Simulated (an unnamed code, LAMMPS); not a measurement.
# A ladder of settings on liquid Cu54Zr46 (at. %) at 2000 K (147 atoms), part 2 of 2

One fixed geometry of liquid Cu54Zr46 (at. %) at 2000 K (147 atoms) is solved on a ladder of settings. A setting counts as converged where the r.m.s. difference of forces stays under 1 % of the r.m.s. force.

unnamed code; Kohn-Sham DFT, PBE, PAW (set soft_2), plane waves.

The cell: 80 Cu and 67 Zr. The starting topology of bonds comes from the classical model. Only the Γ point is sampled, in a cell whose shortest periodic width is 14 Å.

So far. Step 4 (RPW86 exchange with PBE correlation+rVV10): Forces differ from the reference by 76 meV/Å r.m.s., 6.1 % of their size; the pressure by +1.4 GPa.

### Step 5. Functional RPBE

This functional strengthens the gradient correction of exchange, which tends to weaken binding against PBE.

This step: Kohn-Sham DFT, RPBE, PAW (set soft_2), plane waves (unnamed code).

Contents of input.yaml:

```yaml
crystal:
  lattice:
    - [14.0654, 0.0, 0.0]
    - [0.0, 14.0654, 0.0]
    - [0.0, 0.0, 14.0654]
  atoms:
    [... the 147 atom lines of step 3 ...]
kpoints:
  mp_grid: { grid: [1, 1, 1] }
hamiltonian:
  xc: rpbe
scf:
  occupations: { method: cold, width: 0.15 }
output:
  forces: true
  stress: true
  populations: intrinsic
  dos:
    method: { smearing: { sigma: 0.15 } }
    de: 0.1
    projected: { site_lists: { Cu: [Cu], Zr: [Zr] } }
  eigenvalues: true
```

On the command line:

```bash
$ dft run input.yaml --threads 8 --pin off --max-ram 15872MiB --backend cpu --events-out ev --progress --plain --runs-dir out
```

Numbers of over 12 decimals in the logs are rounded to 6 here.

Output:

```text
[...]
Crystal: 147 atoms, lattice volume = 2782.635 Å³
Basis set: ecut = 420 eV, 54435 PW (Γ), exchange–correlation on 192×192×192 points (8 copies of the dense FFT grid, shifted against one another)
Bands: 1395, of which v1, the nominal top of the filled ones, is band 1162 counted from 1 (1161 counted from 0)
Symmetry: 1 space group operations
[...]
k-points: 1
[...]
SCF iter   1: F=—  HF=-811149.214161 eV  |F-HF|=—  |Δ(HF+E_count)|=         —  Δρ=8.76e-3  dr2=7.28e0  ethr=1.77e-3  ⟨swp⟩=5.0  Hψ=4329  notcnv=0
[...]
SCF iter  12: F=—  HF=-811148.833447 eV  |F-HF|=—  |Δ(HF+E_count)|=   6.75e-9  S|Δr|=    0.00e0  Δρ=2.96e-6  dr2=1.98e-7  ethr=4.30e-12  ⟨swp⟩=8.0  Hψ=4948  notcnv=0
SCF iter  13: F=-811148.833447 eV  HF=-811148.833447 eV  |F-HF|=7.68e-9  |Δ(HF+E_count)|=   3.00e-8  S|Δr|=    0.00e0  Δρ=5.19e-7  dr2=1.93e-8  ethr=4.30e-12  ⟨swp⟩=2.0  Hψ=3770  notcnv=0
SCF 1 converged in 13 iterations: F = -811148.833447 eV  dr2 = 1.93e-8
[...]
SCF converged after 13 iterations
[...]
Free energy (F): -811148.833447 eV
[...]
Internal energy: -811148.793857 eV  (E = F + TS)
E sigma→0 (E₀):  -811148.820250 eV
Entropy (-TS):   -0.039590 eV (-0.269 meV/atom)
Fermi energy:    13.319813 eV
[...]
Σ components = -811148.833447   (vs F -811148.833447, Δ=0.00e0)
--- Forces (eV/Å), atoms counted from 1 ---
  atom   1  Cu    -2.60431633    -0.37471141     1.56748497
  atom   2  Cu     0.99746449     1.10070772    -0.52483238
  atom   3  Cu    -2.16776699    -0.03579161     1.59480952
  atom   4  Cu     1.17820607     2.45482708    -0.06456937
[...]
atom 147  Zr     0.19830397    -0.35641041    -0.60946832
  max |Σ_I F_I| component: 3.54e-5 eV/Å
--- Stress (GPa, compression-positive) ---
        5.643008       0.982477      -0.699958
        0.982477       1.972340      -0.694310
       -0.699958      -0.694310       3.459894
  P = ⅓ Tr σ = 3.6917 GPa (36.917 kbar)
--- Band table (eV) ---
[...]
--- intrinsic populations: 147 sites ---
  site symbol       q [e]
     0     Cu     18.8077
     1     Cu     18.7608
     2     Cu     18.8148
[...]
146     Zr     12.0796
  spilling = 0.000000 (of n_electrons = 2324.000000)
```

Run time: 1.7 min. Hardware: 8 threads of Intel Xeon at 2.60GHz (Ice Lake), shared host; peak memory 8 GiB; 12 min of CPU time.

Forces differ from the reference by 51 meV/Å r.m.s., 4.0 % of their size; the pressure by +2.7 GPa.

### Step 6. Cutoff 350 eV

A lower cutoff means fewer plane waves; the question is what that does to the forces. It goes from 420 to 350 eV.

This step: Kohn-Sham DFT, PBE, PAW (set soft_2), plane waves (unnamed code).

input.yaml, the sections that differ from step 5:

```yaml
hamiltonian:
  xc: pbe
output:
  forces: true
  stress: true
  populations: true
  dos:
    method: { smearing: { sigma: 0.1 } }
    de: 0.1
    projected: { site_lists: { Cu: [Cu], Zr: [Zr] } }
  eigenvalues: true
basis:
  ecutwfc: "350 eV"
# crystal, kpoints, scf: as in step 5
```

Output:

```text
Warning: basis.ecutwfc = 350 eV is below the records' recommended 420 eV, and the density's cutoff is lower with it unless basis.ecutrho_ratio is high enough to keep the records' density cutoff: compare with a run at a higher cutoff
[...]
Crystal: 147 atoms, lattice volume = 2782.635 Å³
Basis set: ecut = 350 eV, 41395 PW (Γ), exchange–correlation on 180×180×180 points (8 copies of the dense FFT grid, shifted against one another)
Bands: 1395, of which v1, the nominal top of the filled ones, is band 1162 counted from 1 (1161 counted from 0)
Symmetry: 1 space group operations
[...]
k-points: 1
[...]
SCF iter   1: F=—  HF=-810274.281524 eV  |F-HF|=—  |Δ(HF+E_count)|=         —  Δρ=6.77e-3  dr2=6.88e0  ethr=1.77e-3  ⟨swp⟩=5.0  Hψ=4316  notcnv=0
[...]
SCF iter  11: F=—  HF=-810273.944403 eV  |F-HF|=—  |Δ(HF+E_count)|=   2.33e-7  S|Δr|=    0.00e0  Δρ=2.10e-6  dr2=2.49e-7  ethr=7.52e-11  ⟨swp⟩=2.0  Hψ=2304  notcnv=0
SCF iter  12: F=-810273.944403 eV  HF=-810273.944403 eV  |F-HF|=4.98e-8  |Δ(HF+E_count)|=   1.82e-8  S|Δr|=    0.00e0  Δρ=1.24e-6  dr2=5.43e-8  ethr=4.30e-12  ⟨swp⟩=8.0  Hψ=4625  notcnv=0
SCF 1 converged in 12 iterations: F = -810273.944403 eV  dr2 = 5.43e-8
[...]
SCF converged after 12 iterations
[...]
Free energy (F): -810273.944403 eV
[...]
Internal energy: -810273.901776 eV  (E = F + TS)
E sigma→0 (E₀):  -810273.930194 eV
Entropy (-TS):   -0.042627 eV (-0.290 meV/atom)
Fermi energy:    13.204169 eV
[...]
Σ components = -810273.944403   (vs F -810273.944403, Δ=0.00e0)
--- Forces (eV/Å), atoms counted from 1 ---
  atom   1  Cu    -2.48691728    -0.37371021     1.51187901
  atom   2  Cu     0.91813679     1.08408107    -0.46128727
  atom   3  Cu    -2.10373601    -0.02008310     1.49710194
  atom   4  Cu     1.09204131     2.36462471    -0.10227452
[...]
atom 147  Zr     0.17670916    -0.26107407    -0.59897246
  max |Σ_I F_I| component: 4.19e-5 eV/Å
--- Stress (GPa, compression-positive) ---
        2.888172       0.963060      -0.683542
        0.963060      -0.641890      -0.663343
       -0.683542      -0.663343       0.806561
  P = ⅓ Tr σ = 1.0176 GPa (10.176 kbar)
--- Band table (eV) ---
[...]
--- Löwdin populations: 147 sites ---
  site symbol       q [e]
     0     Cu     18.7301
     1     Cu     18.6920
     2     Cu     18.7423
[...]
146     Zr     11.8596
  spilling = 0.007814 (of n_electrons = 2324.000000)
```

The job ended after 81 s (8 threads; peak memory 6.6 GiB).

The program notes that the cutoff lies under the one recommended for these potentials.

Forces differ from the reference by 4.0 meV/Å r.m.s., 0.32 % of their size, within a tolerance of 1 %; the energy by +9.0 meV/atom and the pressure by +0.04 GPa.

### Step 7. Cutoff 250 eV

The basis is cut, and this run measures the price in accuracy. It goes from 420 to 250 eV.

Edit input.yaml of step 6 so:

```diff
@@ -18,3 +18,3 @@
   dos:
-    method: { smearing: { sigma: 0.1 } }
+    method: { smearing: { sigma: 0.08 } }
     de: 0.1
@@ -23,2 +23,2 @@
 basis:
-  ecutwfc: "350 eV"
+  ecutwfc: "250 eV"
```

Output:

```text
[...]
Crystal: 147 atoms, lattice volume = 2782.635 Å³
Basis set: ecut = 250 eV, 24885 PW (Γ), exchange–correlation on 150×150×150 points (8 copies of the dense FFT grid, shifted against one another)
Bands: 1395, of which v1, the nominal top of the filled ones, is band 1162 counted from 1 (1161 counted from 0)
Symmetry: 1 space group operations
[...]
k-points: 1
[...]
SCF iter   1: F=—  HF=-810081.973543 eV  |F-HF|=—  |Δ(HF+E_count)|=         —  Δρ=3.28e-2  dr2=1.96e1  ethr=1.77e-3  ⟨swp⟩=4.0  Hψ=4195  notcnv=0
[...]
SCF iter  13: F=-810060.399277 eV  HF=-810060.399277 eV  |F-HF|=2.54e-8  |Δ(HF+E_count)|=   1.30e-8  S|Δr|=    0.00e0  Δρ=9.46e-7  dr2=3.14e-8  ethr=4.30e-12  ⟨swp⟩=2.0  Hψ=2568  notcnv=0
SCF 1 converged in 13 iterations: F = -810060.399277 eV  dr2 = 3.14e-8
[...]
SCF converged after 13 iterations
[...]
Free energy (F): -810060.399277 eV
[...]
Internal energy: -810060.334197 eV  (E = F + TS)
E sigma→0 (E₀):  -810060.377584 eV
Entropy (-TS):   -0.065080 eV (-0.443 meV/atom)
Fermi energy:    13.104485 eV
[...]
--- Forces (eV/Å), atoms counted from 1 ---
  atom   1  Cu    -2.27418693    -0.30586697     1.54674998
  atom   2  Cu     0.80799399     1.08882496    -0.78516098
  atom   3  Cu    -1.91357763     0.03815550     1.48253498
  atom   4  Cu     0.91941764     2.18242526    -0.00483556
  atom   5  Cu    -0.05963756     0.77697789    -2.45357825
  atom   6  Cu    -3.13798978    -0.19504312     0.64641197
  atom   7  Cu     6.40476009     0.59091157    -2.98444557
  atom   8  Cu    -0.97646192    -1.70473788     2.21769215
  atom   9  Cu    -0.37233643    -0.19829037    -0.23677252
  atom  10  Cu    -0.71214227     0.36081982     0.63658969
  atom  11  Cu     0.48890889     2.13838297    -0.19808872
  atom  12  Cu     0.07764398    -0.40562113     0.87408414
  atom  13  Cu    -0.85040015    -0.62095916     1.11171600
  atom  14  Cu     0.29756188    -0.33399861     2.88858610
[...]
atom 146  Zr     0.47200183     1.59728389     1.48353364
  atom 147  Zr     0.26152450    -0.37612631    -0.55459999
  max |Σ_I F_I| component: 4.13e-5 eV/Å
--- Stress (GPa, compression-positive) ---
        4.538783       0.829329      -0.705401
        0.829329       1.024204      -0.797332
       -0.705401      -0.797332       2.313357
  P = ⅓ Tr σ = 2.6254 GPa (26.254 kbar)
--- Band table (eV) ---
[...]
--- Löwdin populations: 147 sites ---
  site symbol       q [e]
     0     Cu     18.7434
     1     Cu     18.7106
     2     Cu     18.7556
[...]
146     Zr     11.8546
  spilling = 0.007444 (of n_electrons = 2324.000000)
```

Elapsed: 61 s, on 8 threads; peak memory 4.4 GiB; 7.1 min of CPU time.

Forces differ from the reference by 122 meV/Å r.m.s., 9.7 % of their size, far over a tolerance of 1 %; the energy by +1462 meV/atom and the pressure by +1.6 GPa. The setting is coarser than the default on purpose.

### Step 8. Cost against change

Differences are against the plane-wave reference (Kohn-Sham DFT, PBE, PAW (set soft_2), plane waves), whose r.m.s. force component is 1.26 eV/Å. Energies are set beside the reference only for runs with its functional, potentials and electron count. The program adds a Pulay correction for the finite basis to its stress, so pressure follows the cutoff otherwise than in a code without one. Times are for 8 threads of Intel Xeon at 2.60GHz (Ice Lake), shared host. The reference's time includes ELF and grids, which some other runs skip.

| run | Δ force, r.m.s. (meV/Å) | share of r.m.s. force (%) | Δ energy (meV/atom) | Δ pressure (GPa) | cycles | time | host memory (GiB) |
| --- | --- | --- | --- | --- | --- | --- | --- |
| reference | - | - | - | - | 13 | 1.8 min | 8.0 |
| rPW86 exchange with PBE correlation+rVV10 | 76.2 | 6.06 | - | 1.43 | 13 | 1.9 min | 8.8 |
| functional RPBE | 50.6 | 4.03 | - | 2.71 | 13 | 1.7 min | 8.0 |
| cutoff 350 eV | 3.96 | 0.315 | 8.99 | 0.04 | 12 | 81 s | 6.6 |
| cutoff 250 eV | 122 | 9.72 | 1462 | 1.65 | 13 | 61 s | 4.4 |

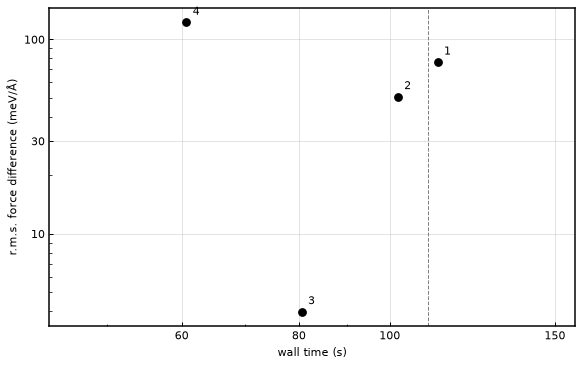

Force difference from the reference against wall time; the dashed line marks the reference's time. Points: 1 rPW86 exchange with PBE correlation+rVV10; 2 functional RPBE; 3 cutoff 350 eV; 4 cutoff 250 eV.

### Step 9. The reference in detail

The comparisons rest on this run, so its electronic structure is set out here.

Length of the force by element:

| element | coordination | atoms | mean length of the force (eV/Å) | spread | least | most |
| --- | --- | --- | --- | --- | --- | --- |
| Cu | all | 80 | 1.95 | 1.23 | 0.471 | 7.10 |
| Zr | all | 67 | 1.75 | 1.00 | 0.241 | 4.29 |

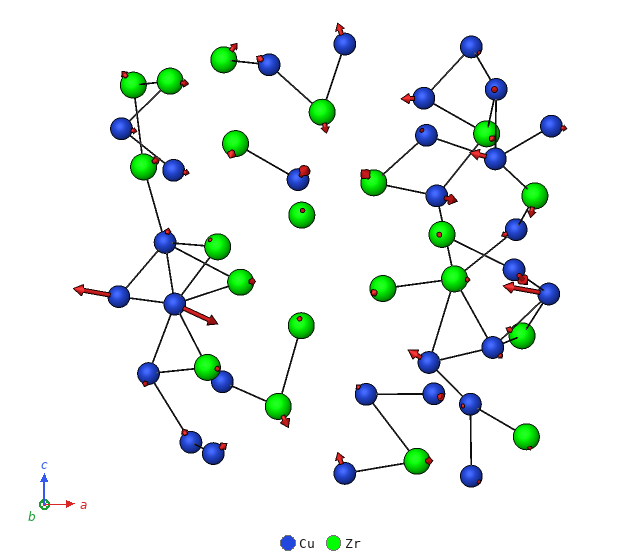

Forces as arrows; the longest in the cell is 7.10 eV/Å. Drawn is a slice 4 Å thick, seen along the normal of the ac plane. Bonds to atoms that aren't drawn are left out.

Intrinsic-atomic-orbital charges by element:

| element | coordination | atoms | mean charge (e) | spread | least | most |
| --- | --- | --- | --- | --- | --- | --- |
| Cu | all | 80 | 0.248 | 0.0592 | 0.138 | 0.430 |
| Zr | all | 67 | -0.296 | 0.119 | -0.583 | -0.0292 |

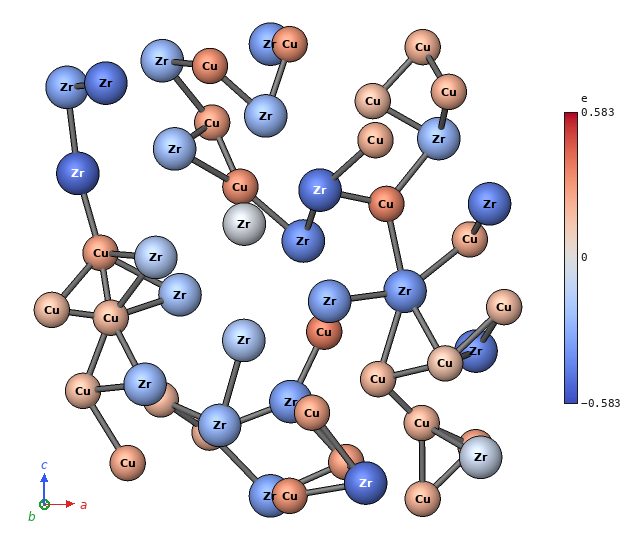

Atoms coloured by intrinsic-atomic-orbital charge. Drawn is a slice 4 Å thick, seen along the normal of the ac plane. Bonds to atoms that aren't drawn are left out.

States in the cell by windows of 1 eV, zero at the Fermi level; the larger projections on atomic orbitals stand beside the total:

| from (eV) | to (eV) | total | Cu d | Zr d | Cu s | Zr s |
| --- | --- | --- | --- | --- | --- | --- |
| -10 | -8 | 0.0 | 0.0 | 0.0 | 0.0 | 0.0 |
| -8 | -7 | 2.0 | 0.0 | 0.0 | 1.2 | 0.7 |
| -7 | -6 | 14.6 | 1.0 | 0.7 | 8.9 | 3.7 |
| -6 | -5 | 32.8 | 7.7 | 3.3 | 14.5 | 6.6 |
| -5 | -4 | 183.6 | 136.4 | 20.1 | 16.4 | 9.1 |
| -4 | -3 | 404.4 | 349.2 | 30.3 | 11.8 | 10.2 |
| -3 | -2 | 282.2 | 236.5 | 23.2 | 10.8 | 8.9 |
| -2 | -1 | 99.0 | 27.1 | 47.9 | 8.5 | 10.7 |
| -1 | 0 | 137.0 | 15.3 | 96.3 | 6.6 | 8.2 |
| 0 | 1 | 132.9 | 10.0 | 99.5 | 5.2 | 6.0 |
| 1 | 2 | 115.1 | 6.0 | 88.5 | 4.4 | 5.0 |
| 2 | 3 | 122.7 | 4.3 | 95.3 | 5.4 | 5.7 |

Between -26 and -10 eV lie 5 more states.

The stored curve holds about 1161 of the 2324 electrons; the rest, give or take the few that broadening carries across the Fermi level, lie in deeper levels below its range.

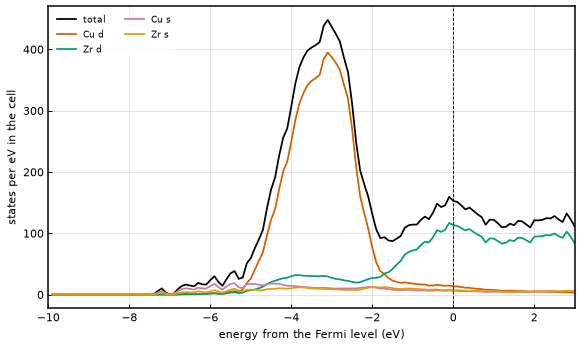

Total and projected density of states, with the broadening of the input.

The levels nearest the highest filled one (over half full), pooled over k-points and spins:

| level less the highest filled one (eV) | occupation |
| --- | --- |
| -0.074 | 1.72 |
| -0.0517 | 1.52 |
| -0.0406 | 1.42 |
| -0.0263 | 1.27 |
| -0.0165 | 1.18 |
| 0 | 1.01 |
| 0.0055 | 0.957 |
| 0.0331 | 0.703 |
| 0.0402 | 0.644 |
| 0.0602 | 0.491 |
| 0.0715 | 0.415 |
| 0.0783 | 0.373 |

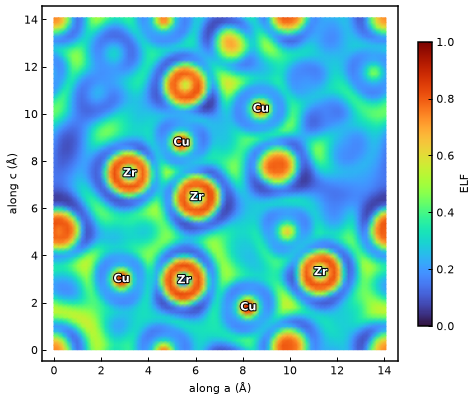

ELF in the ac plane at fractional y = 0.117, with atoms of Cu and Zr within 0.2 Å of it. It is the smooth field of the valence electrons, not physical close to the nuclei. The map starts off the cell's origin, so that atoms lie inside it.

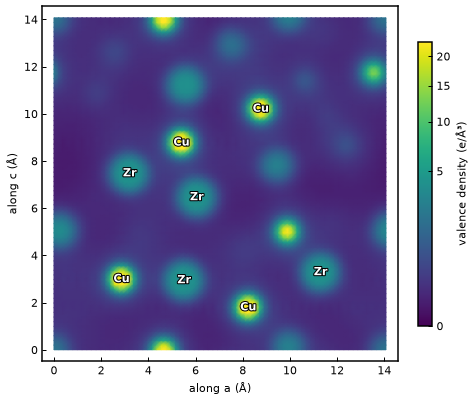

Valence density in the ac plane at fractional y = 0.117, with atoms of Cu and Zr within 0.2 Å of it. It is the smooth field of the valence electrons, not physical close to the nuclei. The map starts off the cell's origin, so that atoms lie inside it. The colour scale is stretched toward low values.

Mean intrinsic-atomic-orbital charges: Cu +0.25, Zr -0.30 e. Among metals such projection charges depend strongly on the orbitals used and are no measure of ionicity. Within 0.4 eV of the Fermi level the largest share is Zr d (80 % of the projected weight).

### Step 10. Distances and neighbours

These statistics describe the geometry on which the runs were made.

Density 6.68 g/cm³, 18.93 Å³ an atom.

Pair distribution functions g(r), in bins of 0.2 Å:

| r (Å) | total | Cu-Cu | Cu-Zr | Zr-Zr |
| --- | --- | --- | --- | --- |
| 1.90 | 0.03 | 0.09 | 0.00 | 0.00 |
| 2.10 | 0.25 | 0.84 | 0.00 | 0.00 |
| 2.30 | 0.73 | 1.23 | 0.73 | 0.00 |
| 2.50 | 1.41 | 1.60 | 1.82 | 0.15 |
| 2.70 | 1.92 | 2.00 | 2.46 | 0.55 |
| 2.90 | 1.79 | 1.20 | 2.44 | 1.09 |
| 3.10 | 1.45 | 0.72 | 1.71 | 1.85 |
| 3.30 | 1.05 | 0.51 | 1.09 | 1.75 |
| 3.50 | 0.97 | 0.65 | 0.88 | 1.61 |
| 3.70 | 0.74 | 0.58 | 0.60 | 1.29 |
| 3.90 | 0.65 | 0.75 | 0.41 | 1.07 |
| 4.10 | 0.90 | 1.25 | 0.71 | 0.86 |
| 4.30 | 0.84 | 1.10 | 0.74 | 0.72 |
| 4.50 | 0.81 | 1.10 | 0.74 | 0.56 |
| 4.70 | 0.99 | 1.09 | 0.95 | 0.94 |
| 4.90 | 1.06 | 1.14 | 1.10 | 0.86 |
| 5.10 | 1.19 | 1.26 | 1.24 | 0.97 |
| 5.30 | 1.12 | 1.02 | 1.09 | 1.31 |
| 5.50 | 1.08 | 1.05 | 1.16 | 0.91 |
| 5.70 | 1.00 | 0.99 | 1.02 | 0.94 |
| 5.90 | 1.06 | 0.94 | 1.12 | 1.08 |
| 6.10 | 1.01 | 0.96 | 0.97 | 1.16 |
| 6.30 | 0.94 | 0.86 | 0.91 | 1.14 |
| 6.50 | 0.92 | 0.94 | 0.91 | 0.89 |
| 6.70 | 0.96 | 0.82 | 1.04 | 0.94 |
| 6.90 | 0.96 | 0.97 | 1.00 | 0.88 |

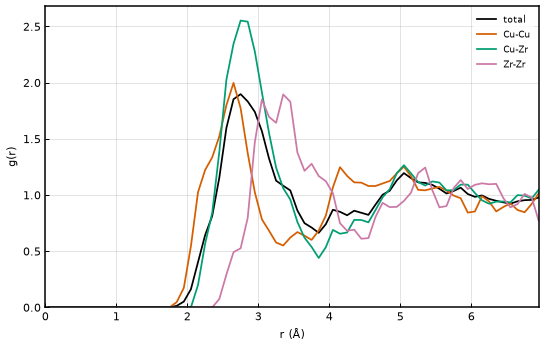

Pair distribution functions, lightly smoothed.

Local excerpt of 14 atoms (numbers count through the whole input) about Cu52, which bears the longest force; x, y, z are measured from there.

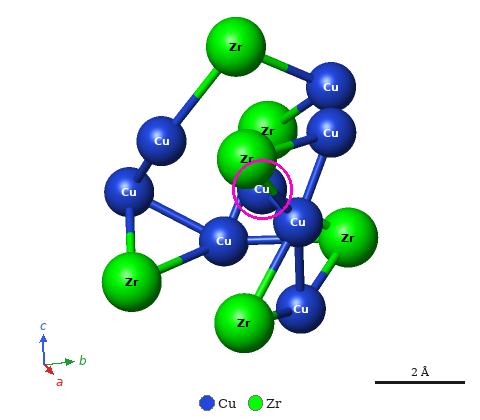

The atoms of the table, within 3.8 Å (arrows a, b, c point along x, y, z); some may hide others; the central atom is ringed.

| atom | x | y | z | distance (Å) | intrinsic-atomic-orbital charge (e) | Fx | Fy | Fz (eV/Å) |
| --- | --- | --- | --- | --- | --- | --- | --- | --- |
| Cu52 | 0.00 | 0.00 | 0.00 | 0.00 | 0.17 | -6.81 | -1.49 | 1.37 |
| Cu7 | 1.86 | 0.36 | -0.29 | 1.91 | 0.19 | 6.35 | 0.43 | -3.01 |
| Cu17 | -1.27 | -1.99 | 0.97 | 2.55 | 0.22 | 1.78 | 2.01 | -2.01 |
| Cu41 | -1.86 | -0.46 | -1.70 | 2.57 | 0.14 | 0.64 | -0.04 | -0.71 |
| Cu48 | 1.60 | 1.25 | 1.66 | 2.62 | 0.26 | 0.30 | 0.45 | 1.06 |
| Zr101 | -0.72 | 2.14 | -1.55 | 2.74 | -0.42 | -1.18 | -0.04 | 0.58 |
| Cu54 | 1.01 | 0.57 | -2.58 | 2.83 | 0.17 | -0.27 | 0.35 | -0.98 |
| Cu57 | -0.93 | 1.90 | 1.95 | 2.87 | 0.22 | -1.19 | 0.00 | -0.51 |
| Zr141 | -3.02 | 0.91 | 0.44 | 3.18 | -0.36 | 0.95 | 0.08 | -0.07 |
| Zr125 | -0.48 | -0.39 | 3.25 | 3.31 | -0.42 | -0.43 | -0.29 | -2.03 |
| Zr127 | -0.53 | -2.95 | -2.03 | 3.62 | -0.25 | 0.42 | 0.74 | 1.18 |
| Cu26 | -2.76 | -2.41 | -0.60 | 3.71 | 0.27 | -2.06 | 0.27 | -1.48 |
| Zr106 | 3.16 | -1.10 | 1.71 | 3.75 | -0.16 | -0.34 | -0.21 | 0.33 |
| Zr85 | 2.81 | -1.19 | -2.23 | 3.78 | -0.25 | 0.65 | -0.58 | -0.05 |

### Step 11. Outcome

```
free energy per atom        : -5512.0766 eV/atom
pressure                    : 0.9776 GPa
r.m.s. force component      : 1.257 eV/Å
wall time of the 5 DFT runs : 7.8 min
```

What this shows: No finished run tests a higher cutoff or a denser k-mesh on its own, so convergence there is open, and in a cell without a clear gap sampling can be the largest error. Of the numerical variants, cutoff 350 eV (0.32 %) stays within 1 % of the reference; cutoff 250 eV (9.7 %) lies over 1 %. Among the changes of functional, dispersion, potentials or spin set against this reference, rPW86 exchange with PBE correlation+rVV10 moves the forces most, by 76 meV/Å r.m.s. (6.1 %).

24 levels are partly filled, by over 2 % (at Γ alone), as in a metal.

**Limits.** The force components of 1.3 eV/Å r.m.s. come partly from thermal motion and partly from the difference between the classical potential and DFT. The stress is far from hydrostatic: its diagonal is 2.8, -0.7, 0.8 GPa, compression counted positive. The pressure of a single frame lacks the kinetic term.

[Logs are printed without paths, hosts, clocks, repeated set-up lines and the standing remarks that a program may print on its own settings, such as how far it seeks lower states.]

[Hosts, paths, dates, database ids (printed as entryN), source tags and the programs' standing remarks are cut or masked in the printed files.]
